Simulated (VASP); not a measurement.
## SrGaSnH: molecular dynamics (part 1 of 4)

The run: molecular dynamics of SrGaSnH (P1, 4 atoms in the cell). Method and program: Kohn-Sham DFT of a periodic cell, PBE, VASP PAW PBE potentials, recommended, no spin polarisation (VASP 6.6.1).

The structure was built on a prototype by a generator; it need not be a known phase.

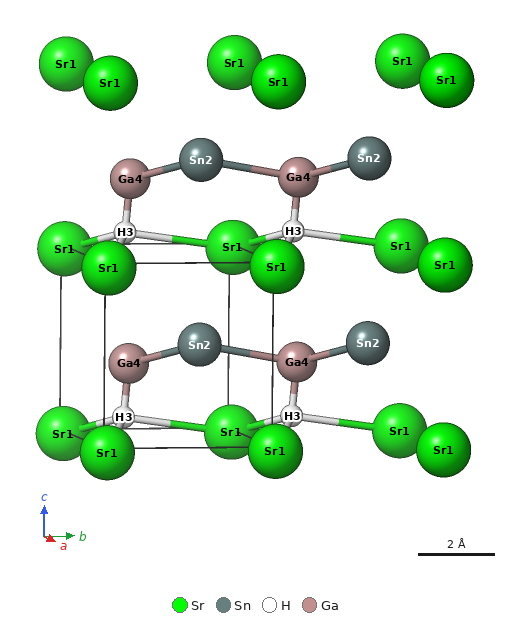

Figure 1. The starting structure (ball-and-stick view of the cell of the calculation, set on other vectors, repeated 1 × 2 × 2, seen slightly off an axis; atoms are numbered from 1 in the order of the input).

### INCAR
```
SYSTEM = SrGaSnH
PREC = Accurate
ENCUT = 520
EDIFF = 1E-5
ISMEAR = -1
SIGMA = 0.1
LREAL = .FALSE.
LASPH = .TRUE.
NELM = 100
ALGO = Normal
ISIF = 2
LWAVE = .FALSE.
LCHARG = .TRUE.
GGA = PE
IBRION = 0
NSW = 40
POTIM = 0.25
TEBEG = 1200.0
TEEND = 1200.0
ISYM = 0
NELMIN = 4
RANDOM_SEED = 456566 0 0
MDALGO = 1
ANDERSEN_PROB = 0.0
```

### KPOINTS
```
Automatic mesh
0
G
  4 4 3
  0 0 0
```

### POSCAR
```
SrGaSnH
1.0
    4.5784140000      0.1192430000      0.0408630000
   -2.1859400000      3.7313880000      0.0656390000
    0.0473190000      0.1150890000      4.9200680000
Sr Sn H Ga
1 1 1 1
Direct
    0.9909920000      0.9448930000      0.0182640000
    0.3575570000      0.6520620000      0.4733690000
    0.7197750000      0.3476100000      0.8976590000
    0.6924460000      0.3156380000      0.6067130000
```

Run on 1 thread of Intel Xeon (Emerald Rapids), 360 GiB of memory available, shared host.

Run as:
```bash
cat potpaw_PBE.64/Sr_sv/POTCAR potpaw_PBE.64/Sn_d/POTCAR potpaw_PBE.64/H/POTCAR potpaw_PBE.64/Ga_d/POTCAR > POTCAR
mpirun -np 1 vasp_std > vasp.out
```

### OSZICAR
```
N       E                     dE             d eps       ncg     rms          rms(c)
DAV:   1     0.306559137422E+03    0.30656E+03   -0.19522E+04  1203   0.237E+03
DAV:   2     0.191356490862E+02   -0.28742E+03   -0.28323E+03  1273   0.515E+02
DAV:   3    -0.118195373551E+02   -0.30955E+02   -0.30861E+02  1469   0.155E+02
DAV:   4    -0.134742374338E+02   -0.16547E+01   -0.16534E+01  2232   0.309E+01
DAV:   5    -0.134932935845E+02   -0.19056E-01   -0.19052E-01  1455   0.299E+00    0.149E+01
DAV:   6    -0.130691765098E+02    0.42412E+00   -0.48590E-01  1939   0.715E+00    0.858E+00
DAV:   7    -0.129594747530E+02    0.10970E+00   -0.92923E-01  1420   0.622E+00    0.111E+00
DAV:   8    -0.129675794029E+02   -0.81046E-02   -0.18657E-01  1750   0.241E+00    0.805E-01
DAV:   9    -0.129649955833E+02    0.25838E-02   -0.21260E-02  1547   0.737E-01    0.280E-01
DAV:  10    -0.129652313995E+02   -0.23582E-03   -0.44819E-03  1461   0.352E-01    0.596E-02
DAV:  11    -0.129652676318E+02   -0.36232E-04   -0.18787E-04  1412   0.882E-02    0.236E-02
DAV:  12    -0.129652788177E+02   -0.11186E-04   -0.21071E-05  1248   0.328E-02    0.501E-03
DAV:  13    -0.129652797549E+02   -0.93719E-06   -0.27402E-06   934   0.161E-02
      1 T=  1211. E= -.12495866E+02 F= -.12965280E+02 E0= -.12958366E+02  EK= 0.46941E+00 SP= 0.00E+00 SK= 0.00E+00
       N       E                     dE             d eps       ncg     rms          rms(c)
DAV:   1    -0.129778024130E+02   -0.12524E-01   -0.12274E-01  1196   0.184E+00    0.122E-01
DAV:   2    -0.129779094996E+02   -0.10709E-03   -0.24044E-03  1590   0.370E-01    0.713E-02
DAV:   3    -0.129778709587E+02    0.38541E-04   -0.13387E-04  1362   0.693E-02    0.137E-02
DAV:   4    -0.129778712421E+02   -0.28341E-06   -0.12402E-05  1163   0.302E-02
      2 T=  1243. E= -.12495921E+02 F= -.12977871E+02 E0= -.12970976E+02  EK= 0.48195E+00 SP= 0.00E+00 SK= 0.00E+00
       N       E                     dE             d eps       ncg     rms          rms(c)
DAV:   1    -0.129956422711E+02   -0.17771E-01   -0.58598E-03  1349   0.478E-01    0.168E-02
DAV:   2    -0.129956826212E+02   -0.40350E-04   -0.41213E-04  1171   0.110E-01    0.164E-02
DAV:   3    -0.129956835965E+02   -0.97528E-06   -0.17887E-05  1377   0.203E-02    0.127E-02
DAV:   4    -0.129956825138E+02    0.10826E-05   -0.32868E-06   759   0.126E-02
      3 T=  1289. E= -.12495988E+02 F= -.12995683E+02 E0= -.12988806E+02  EK= 0.49969E+00 SP= 0.00E+00 SK= 0.00E+00
       N       E                     dE             d eps       ncg     rms          rms(c)
DAV:   1    -0.130176845569E+02   -0.22001E-01   -0.48830E-03  1265   0.464E-01    0.461E-03
DAV:   2    -0.130176901935E+02   -0.56365E-05   -0.53019E-05  1149   0.554E-02    0.701E-03
DAV:   3    -0.130176902724E+02   -0.78976E-07   -0.13336E-06   703   0.115E-02    0.599E-03
DAV:   4    -0.130176903086E+02   -0.36114E-07   -0.77705E-07   682   0.887E-03
      4 T=  1345. E= -.12496058E+02 F= -.13017690E+02 E0= -.13010839E+02  EK= 0.52163E+00 SP= 0.00E+00 SK= 0.00E+00
       N       E                     dE             d eps       ncg     rms          rms(c)
DAV:   1    -0.130427065827E+02   -0.25016E-01   -0.54385E-03  1364   0.489E-01    0.556E-03
DAV:   2    -0.130427111650E+02   -0.45823E-05   -0.42358E-05  1226   0.511E-02    0.853E-03
DAV:   3    -0.130427112308E+02   -0.65803E-07   -0.92814E-07   731   0.941E-03    0.717E-03
DAV:   4    -0.130427111530E+02    0.77721E-07   -0.87869E-07   689   0.981E-03
      5 T=  1410. E= -.12496130E+02 F= -.13042711E+02 E0= -.13035889E+02  EK= 0.54658E+00 SP= 0.00E+00 SK= 0.00E+00
       N       E                     dE             d eps       ncg     rms          rms(c)
DAV:   1    -0.130694958546E+02   -0.26785E-01   -0.60797E-03  1248   0.515E-01    0.386E-03
DAV:   2    -0.130695012956E+02   -0.54411E-05   -0.48013E-05  1149   0.554E-02    0.694E-03
DAV:   3    -0.130695013315E+02   -0.35891E-07   -0.74758E-07   703   0.781E-03    0.599E-03
DAV:   4    -0.130695012761E+02    0.55452E-07   -0.62964E-07   682   0.762E-03
      6 T=  1478. E= -.12496201E+02 F= -.13069501E+02 E0= -.13062713E+02  EK= 0.57330E+00 SP= 0.00E+00 SK= 0.00E+00
       N       E                     dE             d eps       ncg     rms          rms(c)
DAV:   1    -0.130968340432E+02   -0.27333E-01   -0.67634E-03  1273   0.533E-01    0.501E-03
DAV:   2    -0.130968391976E+02   -0.51544E-05   -0.48281E-05  1177   0.545E-02    0.681E-03
DAV:   3    -0.130968393414E+02   -0.14386E-06   -0.10604E-06   689   0.891E-03    0.541E-03
DAV:   4    -0.130968394481E+02   -0.10662E-06   -0.51151E-07   647   0.732E-03
      7 T=  1549. E= -.12496266E+02 F= -.13096839E+02 E0= -.13090089E+02  EK= 0.60057E+00 SP= 0.00E+00 SK= 0.00E+00
       N       E                     dE             d eps       ncg     rms          rms(c)
DAV:   1    -0.131235962033E+02   -0.26757E-01   -0.74742E-03  1257   0.549E-01    0.324E-03
DAV:   2    -0.131236024606E+02   -0.62573E-05   -0.53472E-05  1116   0.536E-02    0.442E-03
DAV:   3    -0.131236025653E+02   -0.10467E-06   -0.93903E-07   689   0.782E-03    0.367E-03
DAV:   4    -0.131236026707E+02   -0.10536E-06   -0.41891E-07   640   0.591E-03
      8 T=  1618. E= -.12496319E+02 F= -.13123603E+02 E0= -.13116895E+02  EK= 0.62728E+00 SP= 0.00E+00 SK= 0.00E+00
       N       E                     dE             d eps       ncg     rms          rms(c)
DAV:   1    -0.131488107845E+02   -0.25208E-01   -0.81929E-03  1242   0.561E-01    0.546E-03
DAV:   2    -0.131488167932E+02   -0.60088E-05   -0.52811E-05  1086   0.509E-02    0.477E-03
DAV:   3    -0.131488169250E+02   -0.13175E-06   -0.79045E-07   696   0.747E-03    0.366E-03
DAV:   4    -0.131488170301E+02   -0.10514E-06   -0.30631E-07   619   0.553E-03
      9 T=  1683. E= -.12496359E+02 F= -.13148817E+02 E0= -.13142154E+02  EK= 0.65246E+00 SP= 0.00E+00 SK= 0.00E+00
       N       E                     dE             d eps       ncg     rms          rms(c)
DAV:   1    -0.131716879374E+02   -0.22871E-01   -0.88918E-03  1325   0.568E-01    0.380E-03
DAV:   2    -0.131716943951E+02   -0.64577E-05   -0.54582E-05  1107   0.507E-02    0.344E-03
DAV:   3    -0.131716944912E+02   -0.96093E-07   -0.73313E-07   731   0.715E-03    0.272E-03
DAV:   4    -0.131716946162E+02   -0.12499E-06   -0.30779E-07   647   0.554E-03
     10 T=  1741. E= -.12496385E+02 F= -.13171695E+02 E0= -.13165080E+02  EK= 0.67531E+00 SP= 0.00E+00 SK= 0.00E+00
       N       E                     dE             d eps       ncg     rms          rms(c)
DAV:   1    -0.131916398170E+02   -0.19945E-01   -0.95508E-03  1264   0.570E-01    0.431E-03
DAV:   2    -0.131916461807E+02   -0.63636E-05   -0.55108E-05  1114   0.509E-02    0.441E-03
DAV:   3    -0.131916462933E+02   -0.11268E-06   -0.62893E-07   696   0.646E-03    0.350E-03
DAV:   4    -0.131916464206E+02   -0.12730E-06   -0.28055E-07   605   0.542E-03
     11 T=  1793. E= -.12496399E+02 F= -.13191646E+02 E0= -.13185081E+02  EK= 0.69525E+00 SP= 0.00E+00 SK= 0.00E+00
       N       E                     dE             d eps       ncg     rms          rms(c)
DAV:   1    -0.132082688071E+02   -0.16623E-01   -0.10173E-02  1270   0.568E-01    0.457E-03
DAV:   2    -0.132082755776E+02   -0.67705E-05   -0.57465E-05  1086   0.521E-02    0.304E-03
DAV:   3    -0.132082756750E+02   -0.97402E-07   -0.65208E-07   661   0.689E-03    0.230E-03
DAV:   4    -0.132082757849E+02   -0.10994E-06   -0.26953E-07   605   0.538E-03
     12 T=  1836. E= -.12496401E+02 F= -.13208276E+02 E0= -.13201758E+02  EK= 0.71187E+00 SP= 0.00E+00 SK= 0.00E+00
       N       E                     dE             d eps       ncg     rms          rms(c)
DAV:   1    -0.132213559238E+02   -0.13080E-01   -0.10714E-02  1186   0.564E-01    0.442E-03
DAV:   2    -0.132213624647E+02   -0.65409E-05   -0.56694E-05  1065   0.519E-02    0.399E-03
DAV:   3    -0.132213625873E+02   -0.12253E-06   -0.74278E-07   668   0.652E-03    0.313E-03
DAV:   4    -0.132213626979E+02   -0.11062E-06   -0.31310E-07   598   0.561E-03
     13 T=  1870. E= -.12496393E+02 F= -.13221363E+02 E0= -.13214892E+02  EK= 0.72497E+00 SP= 0.00E+00 SK= 0.00E+00
       N       E                     dE             d eps       ncg     rms          rms(c)
DAV:   1    -0.132308372373E+02   -0.94747E-02   -0.11213E-02  1163   0.556E-01    0.478E-03
DAV:   2    -0.132308438500E+02   -0.66127E-05   -0.55968E-05  1086   0.520E-02    0.288E-03
DAV:   3    -0.132308439459E+02   -0.95916E-07   -0.58697E-07   661   0.609E-03    0.214E-03
DAV:   4    -0.132308440577E+02   -0.11173E-06   -0.26939E-07   605   0.473E-03
     14 T=  1894. E= -.12496377E+02 F= -.13230844E+02 E0= -.13224417E+02  EK= 0.73447E+00 SP= 0.00E+00 SK= 0.00E+00
       N       E                     dE             d eps       ncg     rms          rms(c)
DAV:   1    -0.132367746671E+02   -0.59307E-02   -0.11590E-02  1110   0.548E-01    0.419E-03
DAV:   2    -0.132367808305E+02   -0.61634E-05   -0.53231E-05  1051   0.500E-02    0.338E-03
DAV:   3    -0.132367809237E+02   -0.93150E-07   -0.52887E-07   731   0.573E-03    0.264E-03
DAV:   4    -0.132367810219E+02   -0.98192E-07   -0.25541E-07   640   0.499E-03
     15 T=  1909. E= -.12496355E+02 F= -.13236781E+02 E0= -.13230393E+02  EK= 0.74043E+00 SP= 0.00E+00 SK= 0.00E+00
       N       E                     dE             d eps       ncg     rms          rms(c)
DAV:   1    -0.132393225169E+02   -0.25416E-02   -0.11922E-02  1028   0.536E-01    0.449E-03
DAV:   2    -0.132393287346E+02   -0.62177E-05   -0.52730E-05  1072   0.501E-02    0.267E-03
DAV:   3    -0.132393288079E+02   -0.73321E-07   -0.42833E-07   647   0.549E-03    0.197E-03
DAV:   4    -0.132393289028E+02   -0.94887E-07   -0.18226E-07   598   0.434E-03
     16 T=  1916. E= -.12496330E+02 F= -.13239329E+02 E0= -.13232973E+02  EK= 0.74300E+00 SP= 0.00E+00 SK= 0.00E+00
       N       E                     dE             d eps       ncg     rms          rms(c)
DAV:   1    -0.132387065347E+02    0.62227E-03   -0.12127E-02  1046   0.525E-01    0.400E-03
DAV:   2    -0.132387123597E+02   -0.58250E-05   -0.50516E-05  1128   0.491E-02    0.321E-03
DAV:   3    -0.132387124388E+02   -0.79157E-07   -0.42390E-07   745   0.554E-03    0.249E-03
DAV:   4    -0.132387124941E+02   -0.55218E-07   -0.21727E-07   647   0.480E-03
     17 T=  1915. E= -.12496302E+02 F= -.13238712E+02 E0= -.13232383E+02  EK= 0.74241E+00 SP= 0.00E+00 SK= 0.00E+00
       N       E                     dE             d eps       ncg     rms          rms(c)
DAV:   1    -0.132351984182E+02    0.35140E-02   -0.12290E-02   962   0.511E-01    0.400E-03
DAV:   2    -0.132352042147E+02   -0.57965E-05   -0.49196E-05  1093   0.489E-02    0.253E-03
DAV:   3    -0.132352042805E+02   -0.65776E-07   -0.37400E-07   668   0.514E-03    0.190E-03
DAV:   4    -0.132352043610E+02   -0.80529E-07   -0.15058E-07   605   0.395E-03
     18 T=  1906. E= -.12496273E+02 F= -.13235204E+02 E0= -.13228894E+02  EK= 0.73893E+00 SP= 0.00E+00 SK= 0.00E+00
       N       E                     dE             d eps       ncg     rms          rms(c)
DAV:   1    -0.132290945703E+02    0.61097E-02   -0.12323E-02   962   0.497E-01    0.366E-03
DAV:   2    -0.132290999945E+02   -0.54242E-05   -0.47553E-05  1149   0.479E-02    0.280E-03
DAV:   3    -0.132291000608E+02   -0.66329E-07   -0.35836E-07   731   0.470E-03    0.215E-03
DAV:   4    -0.132291001259E+02   -0.65012E-07   -0.20122E-07   633   0.423E-03
     19 T=  1890. E= -.12496244E+02 F= -.13229100E+02 E0= -.13222802E+02  EK= 0.73286E+00 SP= 0.00E+00 SK= 0.00E+00
       N       E                     dE             d eps       ncg     rms          rms(c)
DAV:   1    -0.132206964071E+02    0.84037E-02   -0.12308E-02   850   0.483E-01    0.323E-03
DAV:   2    -0.132207018463E+02   -0.54392E-05   -0.46697E-05  1114   0.471E-02    0.219E-03
DAV:   3    -0.132207019084E+02   -0.62065E-07   -0.41749E-07   640   0.497E-03    0.167E-03
DAV:   4    -0.132207019859E+02   -0.77501E-07   -0.20018E-07   598   0.399E-03
     20 T=  1868. E= -.12496215E+02 F= -.13220702E+02 E0= -.13214409E+02  EK= 0.72449E+00 SP= 0.00E+00 SK= 0.00E+00
       N       E                     dE             d eps       ncg     rms          rms(c)
DAV:   1    -0.132103055642E+02    0.10396E-01   -0.12189E-02   809   0.469E-01    0.280E-03
DAV:   2    -0.132103108015E+02   -0.52373E-05   -0.46320E-05  1128   0.465E-02    0.237E-03
DAV:   3    -0.132103108637E+02   -0.62278E-07   -0.34744E-07   703   0.473E-03    0.184E-03
DAV:   4    -0.132103109014E+02   -0.37647E-07   -0.14608E-07   605   0.371E-03
     21 T=  1842. E= -.12496188E+02 F= -.13210311E+02 E0= -.13204016E+02  EK= 0.71412E+00 SP= 0.00E+00 SK= 0.00E+00
       N       E                     dE             d eps       ncg     rms          rms(c)
DAV:   1    -0.131982103639E+02    0.12100E-01   -0.12036E-02   753   0.454E-01    0.251E-03
DAV:   2    -0.131982154660E+02   -0.51020E-05   -0.44472E-05  1128   0.455E-02    0.227E-03
DAV:   3    -0.131982155162E+02   -0.50226E-07   -0.30933E-07   668   0.463E-03    0.181E-03
DAV:   4    -0.131982155825E+02   -0.66332E-07   -0.12237E-07   598   0.344E-03
     22 T=  1810. E= -.12496162E+02 F= -.13198216E+02 E0= -.13191912E+02  EK= 0.70205E+00 SP= 0.00E+00 SK= 0.00E+00
       N       E                     dE             d eps       ncg     rms          rms(c)
DAV:   1    -0.131846798728E+02    0.13536E-01   -0.11787E-02   675   0.440E-01    0.240E-03
DAV:   2    -0.131846845776E+02   -0.47048E-05   -0.42229E-05  1128   0.439E-02    0.226E-03
DAV:   3    -0.131846846286E+02   -0.51070E-07   -0.29883E-07   647   0.446E-03    0.180E-03
DAV:   4    -0.131846846607E+02   -0.32039E-07   -0.12790E-07   598   0.345E-03
     23 T=  1776. E= -.12496139E+02 F= -.13184685E+02 E0= -.13178366E+02  EK= 0.68855E+00 SP= 0.00E+00 SK= 0.00E+00
       N       E                     dE             d eps       ncg     rms          rms(c)
DAV:   1    -0.131699622231E+02    0.14722E-01   -0.11517E-02   703   0.425E-01    0.204E-03
DAV:   2    -0.131699667007E+02   -0.44777E-05   -0.39269E-05  1170   0.421E-02    0.202E-03
DAV:   3    -0.131699667437E+02   -0.42999E-07   -0.27702E-07   738   0.410E-03    0.162E-03
DAV:   4    -0.131699667937E+02   -0.49928E-07   -0.11256E-07   619   0.302E-03
     24 T=  1738. E= -.12496118E+02 F= -.13169967E+02 E0= -.13163626E+02  EK= 0.67385E+00 SP= 0.00E+00 SK= 0.00E+00
       N       E                     dE             d eps       ncg     rms          rms(c)
DAV:   1    -0.131542812391E+02    0.15686E-01   -0.11171E-02   633   0.411E-01    0.208E-03
DAV:   2    -0.131542852771E+02   -0.40381E-05   -0.36328E-05  1135   0.401E-02    0.197E-03
DAV:   3    -0.131542853195E+02   -0.42414E-07   -0.26711E-07   633   0.404E-03    0.157E-03
DAV:   4    -0.131542853435E+02   -0.23987E-07   -0.12164E-07   598   0.304E-03
     25 T=  1697. E= -.12496098E+02 F= -.13154285E+02 E0= -.13147916E+02  EK= 0.65819E+00 SP= 0.00E+00 SK= 0.00E+00
       N       E                     dE             d eps       ncg     rms          rms(c)
DAV:   1    -0.131378383625E+02    0.16447E-01   -0.10817E-02   661   0.397E-01    0.175E-03
DAV:   2    -0.131378421442E+02   -0.37818E-05   -0.33428E-05  1163   0.384E-02    0.194E-03
DAV:   3    -0.131378421856E+02   -0.41391E-07   -0.29944E-07   696   0.410E-03    0.158E-03
DAV:   4    -0.131378422284E+02   -0.42716E-07   -0.13608E-07   605   0.291E-03
     26 T=  1655. E= -.12496081E+02 F= -.13137842E+02 E0= -.13131437E+02  EK= 0.64176E+00 SP= 0.00E+00 SK= 0.00E+00
       N       E                     dE             d eps       ncg     rms          rms(c)
DAV:   1    -0.131208143343E+02    0.17028E-01   -0.10408E-02   641   0.383E-01    0.144E-03
DAV:   2    -0.131208176810E+02   -0.33467E-05   -0.30308E-05  1143   0.365E-02    0.204E-03
DAV:   3    -0.131208177215E+02   -0.40455E-07   -0.25947E-07   647   0.392E-03    0.174E-03
DAV:   4    -0.131208177395E+02   -0.18052E-07   -0.10679E-07   605   0.278E-03
     27 T=  1611. E= -.12496064E+02 F= -.13120818E+02 E0= -.13114371E+02  EK= 0.62475E+00 SP= 0.00E+00 SK= 0.00E+00
       N       E                     dE             d eps       ncg     rms          rms(c)
DAV:   1    -0.131033690869E+02    0.17449E-01   -0.10003E-02   669   0.371E-01    0.148E-03
DAV:   2    -0.131033721989E+02   -0.31120E-05   -0.27618E-05  1128   0.349E-02    0.189E-03
DAV:   3    -0.131033722305E+02   -0.31614E-07   -0.22539E-07   668   0.375E-03    0.156E-03
DAV:   4    -0.131033722669E+02   -0.36342E-07   -0.89975E-08   605   0.266E-03
```

Time and hardware: the PBE dynamics run behind this (4 atoms in its input) took 6.9 min of wall time on one MPI rank of Intel Xeon Platinum 8559C (Emerald Rapids). The machine was shared with other jobs, which can slow a run.
